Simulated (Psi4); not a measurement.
**Run report: CH3Cl (charge +1), energy and gradient calculation**

- system: CH3Cl, charge +1, multiplicity 2
- method: B3LYP/6-31G*, UKS (Psi4 1.11)

The geometry is that of the parent species in another charge or spin state. The geometry comes from this level: PBE0-D4/def2-TZVP.

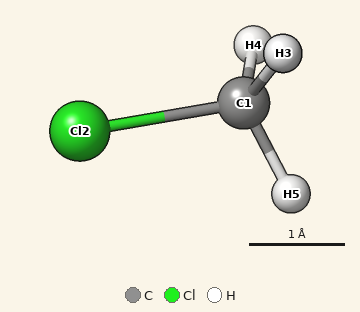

Figure 1. The structure as given in the input (ball-and-stick view, seen at a tilt; atoms are numbered from 1 in the order of the input). Bond lengths as drawn: C–Cl 1.77 Å and C–H 1.09 Å.

**Summary**

| quantity | value |
| --- | --- |
| outcome | converged |
| total energy | −499.690283 hartree |
| basis functions | 38 |
| largest force | 1.418 eV/Å |
| ⟨S²⟩ | 0.752 |
| hardware | 1 thread of Intel Xeon @ 2.50GHz (Skylake/Cascade Lake), 160 GiB of memory available, shared host |
| wall time | 15 s |
| peak memory | 0.51 GiB |

**The input (job.json)**
```
{
  "schema_name": "qcschema_input",
  "schema_version": 1,
  "molecule": {
    "schema_name": "qcschema_molecule",
    "schema_version": 2,
    "symbols": ["C", "Cl", "H", "H", "H"],
    "geometry": [-0.22846789, 0.01889726, 0.09694295, 2.77676357, -0.54953236, -1.27084082, -0.538194, -1.35191007, 1.59625166, -1.66295899, -0.18349241, -1.36079178, -0.25284536, 1.92695373, 0.86001436],
    "molecular_charge": 1,
    "molecular_multiplicity": 2,
    "fix_symmetry": "c1"
  },
  "driver": "gradient",
  "model": {
    "method": "b3lyp",
    "basis": "6-31G*"
  },
  "keywords": {
    "reference": "uks",
    "puream": true,
    "e_convergence": 1e-09,
    "d_convergence": 1e-08,
    "scf_type": "pk",
    "dft_radial_points": 99,
    "dft_spherical_points": 590,
    "maxiter": 100
  }
}
```

Command:
```bash
psi4 --qcschema job.json -n 1 --memory 1600MB
```

**Log**
```
Psi4 1.11 release

gradient() will perform analytic gradient computation.

   => Loading Basis Set <=

    Name: 6-31G*
    Role: ORBITAL
    Keyword: BASIS

         ---------------------------------------------------------
                                   SCF
                              UKS Reference
                        1 Threads,   1525 MiB Core
         ---------------------------------------------------------

  ==> Geometry <==

    Molecular point group: c1
    Full point group: C1

    Geometry (in Bohr), charge = 1, multiplicity = 2:

       Center              X                  Y                   Z               Mass
    ------------   -----------------  -----------------  -----------------  -----------------
         C           -2.066458330706     0.390857012544     0.940522065626    12.000000000000
         CL           0.938773129294    -0.177572607456    -0.427261704374    34.968852682000
         H           -2.376184440706    -0.979950317456     2.439830775626     1.007825032230
         H           -3.500949430706     0.188467342544    -0.517212664374     1.007825032230
         H           -2.090835800706     2.298913482544     1.703593475626     1.007825032230

  Running in c1 symmetry.

  Rotational constants: A =      5.25147  B =      0.44846  C =      0.44846 [cm^-1]
  Rotational constants: A = 157434.99159  B =  13444.50644  C =  13444.50446 [MHz]
  Nuclear repulsion =   51.538287124093053

  Charge       = 1
  Multiplicity = 2
  Electrons    = 25
  Nalpha       = 13
  Nbeta        = 12

  ==> Algorithm <==

  SCF Algorithm Type is PK.
  DIIS enabled.
  MOM disabled.
  Fractional occupation disabled.
  Guess Type is SAD.
  Energy threshold   = 1.00e-09
  Density threshold  = 1.00e-08
  Integral threshold = 1.00e-12

  ==> Primary Basis <==

  Basis Set: 6-31G*
    Blend: 6-31G*
    Number of shells: 20
    Number of basis functions: 38
    Number of Cartesian functions: 40
    Spherical Harmonics?: true
    Max angular momentum: 2

  ==> DFT Potential <==

   => LibXC <=

    Version 7.1.2

   => Composite Functional: B3LYP <=

    B3LYP Hyb-GGA Exchange-Correlation Functional

    Deriv               =              1
    GGA                 =           TRUE
    Meta                =          FALSE

    Exchange Hybrid     =           TRUE
    MP2 Hybrid          =          FALSE

   => Exchange Functionals <=

    0.0800   Slater exchange
    0.7200         Becke 88

   => Exact (HF) Exchange <=

    0.2000               HF

   => Correlation Functionals <=

    0.1900   Vosko, Wilk & Nusair (VWN5_RPA)
    0.8100   Lee, Yang & Parr

   => LibXC Density Thresholds  <==

    XC_HYB_GGA_XC_B3LYP:  1.00E-15

   => Molecular Quadrature <=

    Radial Scheme          =       TREUTLER
    Pruning Scheme         =           NONE
    Nuclear Scheme         =       TREUTLER

    Blocking Scheme        =         OCTREE
    BS radius alpha        =              1
    Pruning alpha          =              1
    Radial Points          =             99
    Spherical Points       =            590
    Total Points           =         275305
    Total Blocks           =           2064
    Max Points             =            256
    Max Functions          =             38
    Weights Tolerance      =       1.00E-15

  ==> Integral Setup <==

  Using in-core PK algorithm.
   Calculation information:
      Number of atoms:                   5
      Number of AO shells:              20
      Number of primitives:             54
      Number of atomic orbitals:        40
      Number of basis functions:        38

      Integral cutoff                 1.00e-12
      Number of threads:                 1

  Performing in-core PK
  Using 549822 doubles for integral storage.
  We computed 21927 shell quartets total.
  Whereas there are 22155 unique shell quartets.

  ==> DiskJK: Disk-Based J/K Matrices <==

    J tasked:                  Yes
    K tasked:                  Yes
    wK tasked:                  No
    Memory [MiB]:              869
    Schwarz Cutoff:          1E-12

  Cached 100.0% of DFT collocation blocks in 0.269 [GiB].

  Minimum eigenvalue in the overlap matrix is 1.7860601165E-02.
  Reciprocal condition number of the overlap matrix is 4.0818291867E-03.
    Using symmetric orthogonalization.

  ==> Pre-Iterations <==

  SCF Guess: Superposition of Atomic Densities via on-the-fly atomic UHF (no occupation information).

   -------------------------
    Irrep   Nso     Nmo
   -------------------------
     A         38      38
   -------------------------
    Total      38      38
   -------------------------

  ==> Iterations <==

                        Total Energy        Delta E     RMS |[F,P]|

   @UKS iter SAD:  -499.80980557135672   -4.99810e+02   0.00000e+00
   @UKS iter   1:  -499.59090905461176    2.18897e-01   1.13040e-02 DIIS/ADIIS
   @UKS iter   2:  -499.35989175514584    2.31017e-01   1.81792e-02 DIIS/ADIIS
   @UKS iter   3:  -499.68706334763522   -3.27172e-01   1.75720e-03 DIIS/ADIIS
   @UKS iter   4:  -499.69006922165545   -3.00587e-03   4.64688e-04 DIIS/ADIIS
   @UKS iter   5:  -499.69025876234923   -1.89541e-04   1.51471e-04 DIIS/ADIIS
   @UKS iter   6:  -499.69027959044269   -2.08281e-05   4.57794e-05 DIIS
   @UKS iter   7:  -499.69028251603572   -2.92559e-06   1.49426e-05 DIIS
   @UKS iter   8:  -499.69028278229655   -2.66261e-07   1.88016e-06 DIIS
   @UKS iter   9:  -499.69028278677922   -4.48267e-09   3.48713e-07 DIIS
   @UKS iter  10:  -499.69028278695595   -1.76726e-10   8.46917e-08 DIIS
   @UKS iter  11:  -499.69028278696663   -1.06866e-11   1.11293e-08 DIIS
   @UKS iter  12:  -499.69028278696658    5.68434e-14   5.33676e-09 DIIS
  Energy and wave function converged.

  ==> Post-Iterations <==

   Electrons on quadrature grid:
      Nalpha   =   13.0000000182 ; deviation = 1.820e-08
      Nbeta    =   12.0000000128 ; deviation = 1.284e-08
      Ntotal   =   25.0000000310 ; deviation = 3.105e-08

   @Spin Contamination Metric:   2.428212757E-03
   @S^2 Expected:                7.500000000E-01
   @S^2 Observed:                7.524282128E-01
   @S   Expected:                5.000000000E-01
   @S   Observed:                5.000000000E-01

    Orbital Energies [Eh]
    ---------------------

    Alpha Occupied:

       1A   -101.911220     2A    -10.510466     3A     -9.838850
       4A     -7.608349     5A     -7.596634     6A     -7.586563
       7A     -1.209819     8A     -0.974805     9A     -0.757169
      10A     -0.735825    11A     -0.728706    12A     -0.660127
      13A     -0.621403

    Alpha Virtual:

      14A     -0.260910    15A     -0.118518    16A     -0.093940
      17A     -0.084793    18A      0.116670    19A      0.154057
      20A      0.156229    21A      0.178779    22A      0.242452
      23A      0.258979    24A      0.309895    25A      0.481146
      26A      0.482555    27A      0.563000    28A      0.583151
      29A      0.606063    30A      0.618369    31A      0.637724
      32A      0.756238    33A      0.973329    34A      1.399350
      35A      1.407061    36A      1.866074    37A      1.929386
      38A      1.936592

    Beta Occupied:

       1A   -101.904672     2A    -10.509632     3A     -9.832652
       4A     -7.592744     5A     -7.587915     6A     -7.582841
       7A     -1.174703     8A     -0.956844     9A     -0.724575
      10A     -0.722110    11A     -0.716115    12A     -0.608946

    Beta Virtual:

      13A     -0.530088    14A     -0.250271    15A     -0.115204
      16A     -0.085718    17A     -0.083122    18A      0.128229
      19A      0.163577    20A      0.183966    21A      0.186300
      22A      0.262318    23A      0.263145    24A      0.313726
      25A      0.531122    26A      0.534380    27A      0.595461
      28A      0.596044    29A      0.617477    30A      0.640906
      31A      0.642125    32A      0.767201    33A      0.980053
      34A      1.407778    35A      1.408225    36A      1.869853
      37A      1.937833    38A      1.940404

    Final Occupation by Irrep:
              A
    DOCC [    12 ]
    SOCC [     1 ]
    NA   [    13 ]
    NB   [    12 ]

  @UKS Final Energy:  -499.69028278696658

   => Energetics <=

    Nuclear Repulsion Energy =             51.5382871240930527
    One-Electron Energy =                -782.0216542397347439
    Two-Electron Energy =                 258.5687141155773361
    DFT Exchange-Correlation Energy =     -27.7756297869021616
    Empirical Dispersion Energy =           0.0000000000000000
    VV10 Nonlocal Energy =                  0.0000000000000000
    Total Energy =                       -499.6902827869665771

  UHF NO Occupations:
  HONO-2 :   11  A 1.9997205
  HONO-1 :   12  A 1.9992913
  HONO-0 :   13  A 1.0000000
  LUNO+0 :   14  A 0.0007087
  LUNO+1 :   15  A 0.0002795
  LUNO+2 :   16  A 0.0001375
  LUNO+3 :   17  A 0.0000602

Computation Completed

Properties will be evaluated at   0.000000,   0.000000,   0.000000 [a0]

Properties computed using the SCF density matrix

 Multipole Moments:

 ------------------------------------------------------------------------------------
     Multipole            Electronic (a.u.)      Nuclear  (a.u.)        Total (a.u.)
 ------------------------------------------------------------------------------------

 L = 1.  Multiply by 2.5417464519 to convert [e a0] to [Debye]
 Dipole X            :          3.6154869           -4.4075765           -0.7920896
 Dipole Y            :         -0.6407280            0.8338383            0.1931103
 Dipole Z            :         -1.6860077            2.0058950            0.3198873
 Magnitude           :                                                    0.8757998

 ------------------------------------------------------------------------------------

	total time  =         11 seconds =       0.18 minutes

         ------------------------------------------------------------
                                   SCF GRAD
         ------------------------------------------------------------

  ==> Geometry <==

    Molecular point group: c1
    Full point group: C1

    Geometry (in Bohr), charge = 1, multiplicity = 2:

       Center              X                  Y                   Z               Mass
    ------------   -----------------  -----------------  -----------------  -----------------
         C           -2.066458330706     0.390857012544     0.940522065626    12.000000000000
         CL           0.938773129294    -0.177572607456    -0.427261704374    34.968852682000
         H           -2.376184440706    -0.979950317456     2.439830775626     1.007825032230
         H           -3.500949430706     0.188467342544    -0.517212664374     1.007825032230
         H           -2.090835800706     2.298913482544     1.703593475626     1.007825032230

  Nuclear repulsion =   51.538287124093053

  ==> Basis Set <==

  Basis Set: 6-31G*
    Blend: 6-31G*
    Number of shells: 20
    Number of basis functions: 38
    Number of Cartesian functions: 40
    Spherical Harmonics?: true
    Max angular momentum: 2

  ==> DirectJKGrad: Integral-Direct SCF Gradients <==

    Gradient:                    1
    J tasked:                  Yes
    K tasked:                  Yes
    wK tasked:                  No
    Integrals threads:           1
    Schwarz Cutoff:          1E-12

  ==> DFT Potential <==

   => LibXC <=

    Version 7.1.2

   => Composite Functional: B3LYP <=

    B3LYP Hyb-GGA Exchange-Correlation Functional

    Deriv               =              1
    GGA                 =           TRUE
    Meta                =          FALSE

    Exchange Hybrid     =           TRUE
    MP2 Hybrid          =          FALSE

   => Exchange Functionals <=

    0.0800   Slater exchange
    0.7200         Becke 88

   => Exact (HF) Exchange <=

    0.2000               HF

   => Correlation Functionals <=

    0.1900   Vosko, Wilk & Nusair (VWN5_RPA)
    0.8100   Lee, Yang & Parr

   => LibXC Density Thresholds  <==

    XC_HYB_GGA_XC_B3LYP:  1.00E-15

   => Molecular Quadrature <=

    Radial Scheme          =       TREUTLER
    Pruning Scheme         =           NONE
    Nuclear Scheme         =       TREUTLER

    Blocking Scheme        =         OCTREE
    BS radius alpha        =              1
    Pruning alpha          =              1
    Radial Points          =             99
    Spherical Points       =            590
    Total Points           =         275305
    Total Blocks           =           2064
    Max Points             =            256
    Max Functions          =             38
    Weights Tolerance      =       1.00E-15

  -Total Gradient:
     Atom            X                  Y                   Z
    ------   -----------------  -----------------  -----------------
       1       -0.005963006458     0.021426009666    -0.016312725474
       2        0.002867655659    -0.003031918893     0.001035293576
       3       -0.002004586949     0.002823652240    -0.001497809353
       4        0.005913505752    -0.005558895193     0.013711690628
       5       -0.000813152008    -0.015658972104     0.003063402496

	total time  =          2 seconds =       0.03 minutes

    Psi4 run time: 0:00:13.47
```

**File result.json**
```
{
 "driver": "gradient",
 "model": {
  "method": "b3lyp",
  "basis": "6-31G*"
 },
 "success": true,
 "return_result": [-0.005963006458264846, 0.021426009666217705, -0.01631272547397816, 0.002867655659117896, -0.0030319188933326975, 0.0010352935755499754, -0.0020045869494902425, 0.002823652239903912, -0.0014978093533065118, 0.005913505751657139, -0.005558895192777198, 0.013711690628407075, -0.0008131520080000279, -0.015658972104009156, 0.003063402496407047],
 "properties": {
  "calcinfo_nbasis": 38,
  "calcinfo_nmo": 38,
  "calcinfo_nalpha": 13,
  "calcinfo_nbeta": 12,
  "calcinfo_natom": 5,
  "nuclear_repulsion_energy": 51.53828712409305,
  "return_energy": -499.6902827869666,
  "return_gradient": [-0.005963006458264846, 0.021426009666217705, -0.01631272547397816, 0.002867655659117896, -0.0030319188933326975, 0.0010352935755499754, -0.0020045869494902425, 0.002823652239903912, -0.0014978093533065118, 0.005913505751657139, -0.005558895192777198, 0.013711690628407075, -0.0008131520080000279, -0.015658972104009156, 0.003063402496407047],
  "scf_one_electron_energy": -782.0216542397347,
  "scf_two_electron_energy": 258.56871411557734,
  "scf_xc_energy": -27.77562978690216,
  "scf_dipole_moment": [-0.7920895629143634, 0.19311026837217515, 0.31988734741571845],
  "scf_total_energy": -499.6902827869666,
  "scf_total_gradient": [-0.005963006458264846, 0.021426009666217705, -0.01631272547397816, 0.002867655659117896, -0.0030319188933326975, 0.0010352935755499754, -0.0020045869494902425, 0.002823652239903912, -0.0014978093533065118, 0.005913505751657139, -0.005558895192777198, 0.013711690628407075, -0.0008131520080000279, -0.015658972104009156, 0.003063402496407047],
  "scf_iterations": 12
 }
}
```
